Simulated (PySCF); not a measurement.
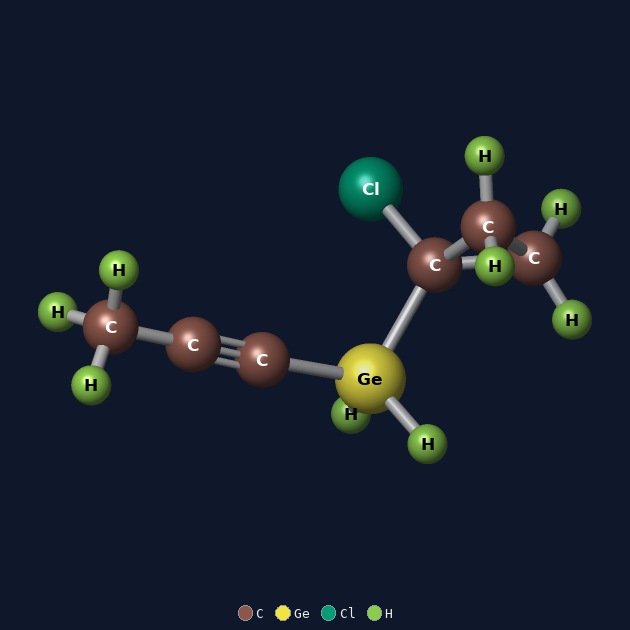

A ball-and-stick model of a molecule. Double and triple bonds are drawn as two and three sticks.

The geometry was computed by an optimisation with GFN2-xTB. No frequency run is at hand to confirm it as a minimum.

What is the molecular formula?

C6H9ClGe, 17 atoms: 6 carbon, 9 hydrogen, 1 chlorine and 1 germanium.

How many bonds of each kind are drawn?

7 C–H, 5 C–C, 2 C–Ge, 2 Ge–H, 1 C–Cl.

The parts below concern this one geometry. Atoms keep their numbers from picture to picture.

**Electronic properties**

No frequency run is at hand to confirm it as a minimum. Method: PBE0/pcSseg-1, gas phase (PySCF 2.14.0).

Predict the main results.

- dipole moment: 1.67 D
- HOMO energy (Kohn–Sham orbital): −7.50 eV
- LUMO energy (Kohn–Sham orbital): 0.29 eV
- HOMO–LUMO gap: 7.79 eV

**Ring current**

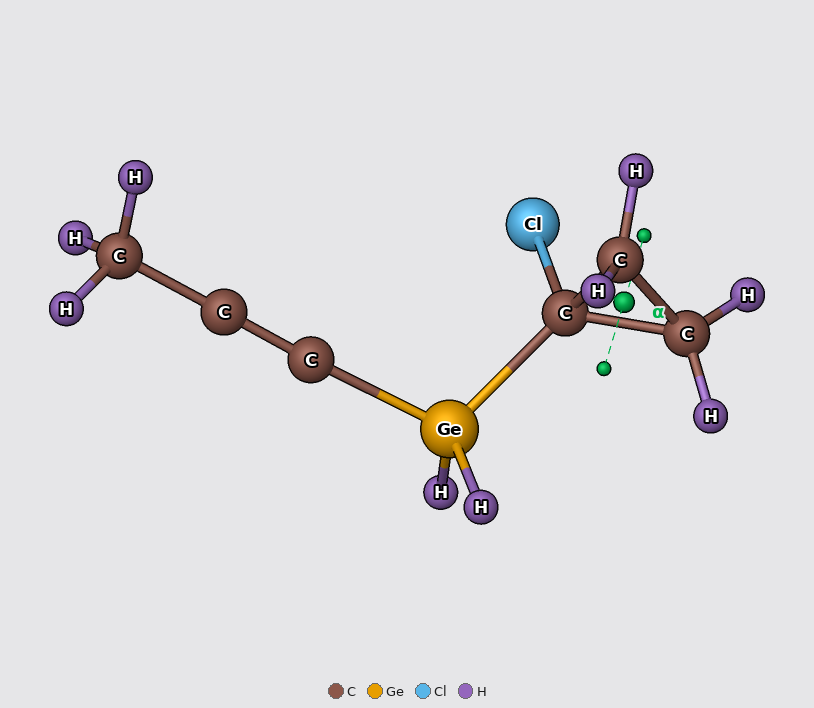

The small points mark where nucleus-independent chemical shifts (NICS) were computed: at the centre of each lettered ring and 1 Å above and below it. No frequency run is at hand to confirm it as a minimum. Level of theory: GIAO PBE0/pcSseg-1 NMR shielding, non-relativistic, gas phase (PySCF 2.14.0).

Give NICS(0), NICS(1) and the out-of-plane component NICS(1)zz for each ring (means of the two sides).

| ring | members | NICS(0) | NICS(1) | NICS(1)zz |
| --- | --- | --- | --- | --- |
| α | C3 | −42.4 | −8.4 | −21.1 |

Values in ppm.

**Quadrupole coupling**

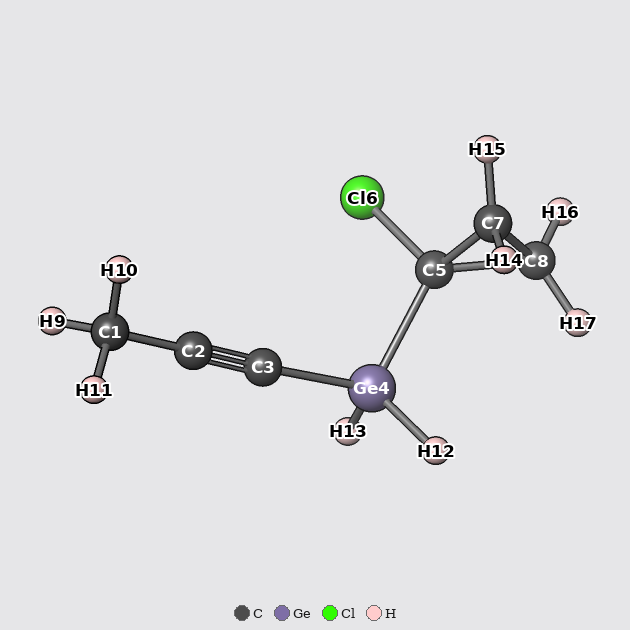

No frequency run is at hand to confirm it as a minimum. Electric field gradients from the ground-state density, PBE0/pcSseg-1 (PySCF 2.14.0), non-relativistic apart from any core potentials.

Give the largest field-gradient component, the quadrupole coupling constant and the asymmetry for 73Ge at Ge4 (Q = −196 mb), 35Cl at Cl6 (Q = −81.7 mb), 2H at H9 (Q = 2.86 mb), 2H at H10 (Q = 2.86 mb), 2H at H11 (Q = 2.86 mb), 2H at H12 (Q = 2.86 mb).

```csv
atom,V_zz (a.u.),e²qQ/h (MHz),η
Ge4,−0.648,29.8,0.77
Cl6,3.943,−75.7,0.04
H9,0.309,0.207,0.02
H10,0.309,0.207,0.02
H11,0.309,0.207,0.02
H12,0.155,0.104,0.01
```

The geometry is semi-empirical. Around Ge such bond lengths and angles can be off by a tenth of an ångström or more and by several degrees, and values that hang on the shape move with them.

The PBE0/pcSseg-1 NMR shielding run behind this (17 atoms in its input) took 69 s on one thread (processor not recorded).
